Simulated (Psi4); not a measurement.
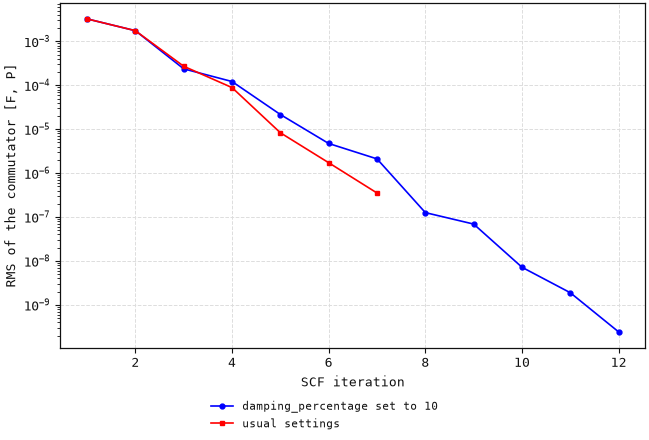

Two SCF runs that differ in one setting.
C2HNa (SMILES C#[C][Na]); Psi4, RHF CIS, aug-pcseg-2.

Q: Which runs converged, and in how many iterations?

A: “usual settings” converged in 7 iterations. “damping_percentage set to 10” converged in 12 iterations. Damping keeps part of the old density at each step, which slows an SCF that didn't need it. Both end at the same energy within 1 meV.

Timing: of two timed runs behind this (inputs of 4 atoms), the shorter needed 3 s of wall time and the longer 3.3 s, on one thread of Intel Xeon Platinum 8581C (Emerald Rapids). The hosts were shared with other jobs.
